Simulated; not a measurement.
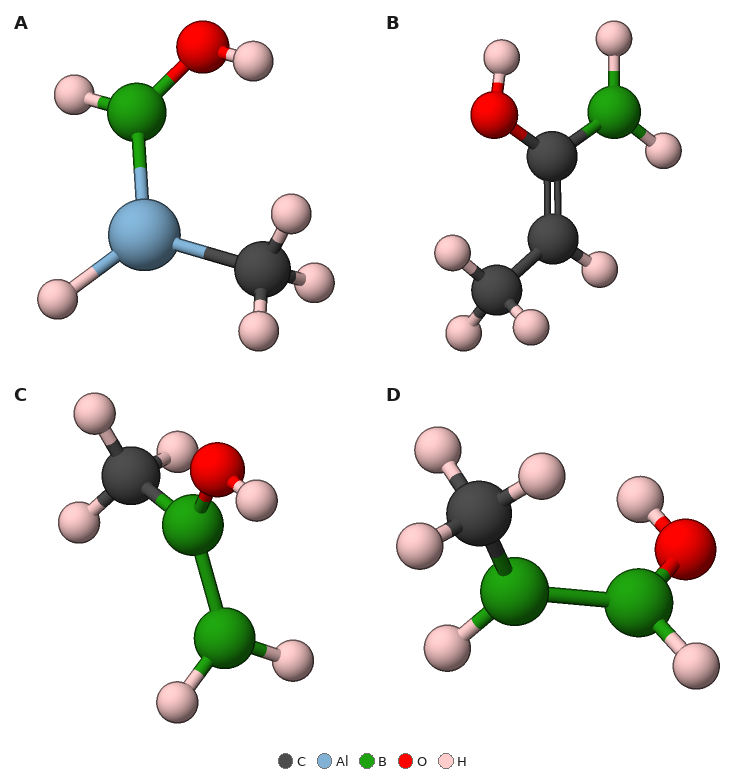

```sh
dft run in.yaml --threads 2 --pin off --events-out ev --progress --plain --max-ram 4352MiB
```

```yaml
crystal:
  periodic: [false, false, false]
  atoms:
    - {symbol: C, position_ang: [-1.153958, 0.489237, -0.792666]}
    - {symbol: B, position_ang: [-0.171421, -0.587449, -0.235516]}
    - {symbol: B, position_ang: [0.800042, -0.386709, 1.121646]}
    - {symbol: O, position_ang: [2.062117, 0.114027, 1.192534]}
    - {symbol: H, position_ang: [-2.090024, 0.075107, -1.176809]}
    - {symbol: H, position_ang: [-1.365595, 1.336832, -0.138881]}
    - {symbol: H, position_ang: [-0.638871, 0.892222, -1.681652]}
    - {symbol: H, position_ang: [-0.137532, -1.639797, -0.824315]}
    - {symbol: H, position_ang: [0.350775, -0.722327, 2.193745]}
    - {symbol: H, position_ang: [2.427566, 0.377757, 0.344913]}
basis:
  gaussian: {orbitals: def2-TZVPP}
hamiltonian: {xc: lda}
output: {orbitals: {seedname: orbitals}}
```

> Which panel shows the molecule in this file?

D. The file holds CH6B2O, `CBBO`.

Time and hardware: 4 timed runs behind this (inputs of 10 to 12 atoms) took 1.1 to 96 s of wall time each, on 2 to 4 threads of Arm Neoverse V1 or Arm Neoverse V2. The hosts were shared, so the times are rough. The program was a development build.
